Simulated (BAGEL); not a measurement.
# CHCuOS (Cu(CO)(SH)) at HF/def2-SVPD (density fitting with qzvpp-jkfit)

Aim: the vertical ionisation energy of CHCuOS (Cu(CO)(SH)) at HF/def2-SVPD (density fitting with qzvpp-jkfit), from 2 runs. 

The calculation is run with BAGEL 1.2.2.

7 further runs of the same task are left out: 6 that didn't finish, 1 set aside as unsound or not needed.

## 1. The structure to begin with

CHCuOS has 5 atoms, charge 0, and is taken as a singlet. As SMILES, `[O+]#[C-]->[Cu][SH]`. The shape comes from GFN2-xTB, which is rough for such elements, and wasn't checked as a minimum. This is one conformer, not always the lowest.

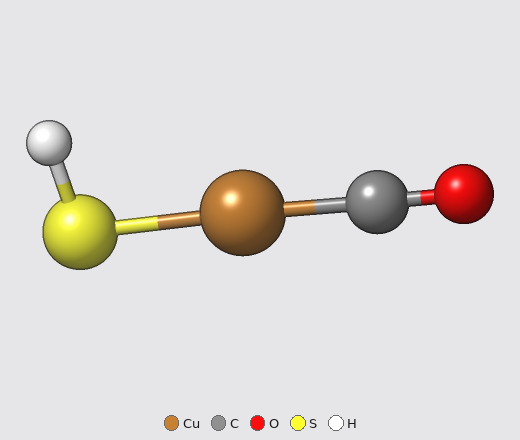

The structure, seen from a chosen angle (copper orange, carbon grey, oxygen red, sulfur yellow, hydrogen white).

## 2. The energy at HF/def2-SVPD (density fitting with qzvpp-jkfit)

Input file hf.json:

```json
{ "bagel" : [

{
  "title" : "molecule",
  "basis" : "def2-svpd.json",
  "df_basis" : "qzvpp-jkfit",
  "angstrom" : "true",
  "geometry" : [
    { "atom" : "Cu", "xyz" : [    0.210890,    0.085130,   -0.032780 ] },
    { "atom" : "C", "xyz" : [    0.239370,    0.107320,    1.738070 ] },
    { "atom" : "O", "xyz" : [    0.243080,    0.118270,    2.876830 ] },
    { "atom" : "S", "xyz" : [    0.257320,    0.092500,   -2.183040 ] },
    { "atom" : "H", "xyz" : [   -0.950660,   -0.403220,   -2.399090 ] }
  ]
},
{ "title" : "hf" },
{ "title" : "print", "file" : "orbitals.molden", "orbitals" : "true" }

]}
```

The basis set def2-SVPD is read from a file made from the Basis Set Exchange's data (not shown).

The run is started by

```sh
$ BAGEL_NUM_THREADS=1 BAGEL hf.json > hf.out
```

What it wrote:

```text
* using 1 threads per process

  ===============================================================
  ===============================================================

  *** Geometry ***

  { "atom" : "Cu", "xyz" : [      0.398524,      0.160872,     -0.061945 ] },
  { "atom" : "C", "xyz" : [      0.452344,      0.202805,      3.284476 ] },
  { "atom" : "O", "xyz" : [      0.459355,      0.223498,      5.436421 ] },
  { "atom" : "S", "xyz" : [      0.486264,      0.174800,     -4.125348 ] },
  { "atom" : "H", "xyz" : [     -1.796487,     -0.761975,     -4.533623 ] },

  Number of auxiliary basis functions:      562

  Since a DF basis is specified, we compute 2- and 3-index integrals:
    o Being stored without compression. Storage requirement is 0.056 GB

  Number of basis functions:      112
  Number of electrons      :       60

    * METHOD: MOLECULE                             0.30

  *** RHF ***

  === Nuclear Repulsion ===
   270.6160910842

      * DIIS with orbital gradients will be used.

  === RHF iteration (def2-svpd.json) ===
      0      -2148.77977267          0.02526359           0.13
      1      -2146.60973487          0.07462071           0.13
      2      -2149.33142103          0.00872069           0.13
      3      -2149.37322552          0.00287553           0.13
      4      -2149.37951798          0.00053722           0.12
      5      -2149.37988473          0.00014966           0.12
      6      -2149.37992276          0.00004897           0.12
      7      -2149.37992793          0.00001794           0.12
      8      -2149.37992894          0.00000590           0.13
      9      -2149.37992901          0.00000347           0.13
     10      -2149.37992903          0.00000158           0.13
     11      -2149.37992903          0.00000086           0.13
     12      -2149.37992903          0.00000026           0.13
     13      -2149.37992903          0.00000010           0.12
     14      -2149.37992903          0.00000005           0.12
     15      -2149.37992903          0.00000002           0.12
     16      -2149.37992903          0.00000001           0.12
     17      -2149.37992903          0.00000001           0.13
    * SCF iteration converged.

    * Permanent dipole moment:
           (    0.253081,     0.091681,    -2.292832) a.u.

    * METHOD: HF                                   2.54

    * METHOD: PRINT                                0.02

  ===============================================================
```

Run time: 3.3 s. Hardware: 1 thread of Arm Neoverse V2, shared host; peak memory 0.18 GiB.

## 3. The doublet cation

hf.json, as its differences from that of step 2:

```diff
@@ -15,3 +15,3 @@
 },
-{ "title" : "hf" },
+{ "title" : "uhf", "charge" : 1, "nopen" : 1 },
 { "title" : "print", "file" : "orbitals.molden", "orbitals" : "true" }
```

The basis set def2-SVPD is read from a file made from the Basis Set Exchange's data (not shown).

The run is started by

```sh
$ BAGEL_NUM_THREADS=1 BAGEL hf.json > hf.out
```

What it wrote:

```text
* using 1 threads per process

  ===============================================================
  ===============================================================

  *** Geometry ***

  { "atom" : "Cu", "xyz" : [      0.398524,      0.160872,     -0.061945 ] },
  { "atom" : "C", "xyz" : [      0.452344,      0.202805,      3.284476 ] },
  { "atom" : "O", "xyz" : [      0.459355,      0.223498,      5.436421 ] },
  { "atom" : "S", "xyz" : [      0.486264,      0.174800,     -4.125348 ] },
  { "atom" : "H", "xyz" : [     -1.796487,     -0.761975,     -4.533623 ] },

  Number of auxiliary basis functions:      562

  Since a DF basis is specified, we compute 2- and 3-index integrals:
    o Being stored without compression. Storage requirement is 0.056 GB

  Number of basis functions:      112
  Number of electrons      :       60

    * METHOD: MOLECULE                             0.30

  *** Open-shell HF ***

  === Nuclear Repulsion ===
   270.6160910842

      * DIIS with orbital gradients will be used.

  === UHF iteration (def2-svpd.json) ===
      0      -2148.51820355          0.05059840           0.24
      1      -2147.42429390          0.10881488           0.24
      2      -2147.84511405          0.06580179           0.24
      3      -2149.07302459          0.01382468           0.24
      4      -2149.11258514          0.00191406           0.24
      5      -2149.11375790          0.00103067           0.24
      6      -2149.11417246          0.00038873           0.24
      7      -2149.11426654          0.00008973           0.23
      8      -2149.11427866          0.00003697           0.24
      9      -2149.11428170          0.00001756           0.23
     10      -2149.11428218          0.00000709           0.24
     11      -2149.11428227          0.00000283           0.24
     12      -2149.11428232          0.00000178           0.24
     13      -2149.11428234          0.00000052           0.24
     14      -2149.11428237          0.00000022           0.24
     15      -2149.11428239          0.00000013           0.24
     16      -2149.11428241          0.00000009           0.24
     17      -2149.11428242          0.00000007           0.24
     18      -2149.11428243          0.00000005           0.24
     19      -2149.11428244          0.00000004           0.24
     20      -2149.11428244          0.00000003           0.24
     21      -2149.11428245          0.00000001           0.24
     22      -2149.11428245          0.00000001           0.24
    * SCF iteration converged.

    * S^2 (UHF) is 0.7612

    * Permanent dipole moment:
           (    0.370523,     0.156472,     0.631312) a.u.

    * METHOD: UHF                                  5.74

    * METHOD: PRINT                                0.02

  ===============================================================
```

It took 6.3 s on 1 thread of Arm Neoverse V2, shared host; peak memory 0.18 GiB.

## 4. Summary of results

At HF/def2-SVPD (density fitting with qzvpp-jkfit):

| quantity | value |
| --- | --- |
| singlet CHCuOS: total energy | -2149.37993 Eh |
| singlet CHCuOS: dipole moment | 5.87 D |
| singlet CHCuOS: HOMO energy | -8.67 eV |
| singlet CHCuOS: LUMO energy | 0.62 eV |
| singlet CHCuOS: HOMO–LUMO gap | 9.28 eV |
| doublet cation: total energy | -2149.11428 Eh |
| doublet cation: ⟨S²⟩ | 0.761 |
| vertical ionisation energy (to the doublet cation) | 7.229 eV |

What this shows: Removing an electron at fixed nuclei costs 7.23 eV (167 kcal/mol). −ε(HOMO) before ionisation, 8.67 eV, is 1.44 eV above this ionisation energy.
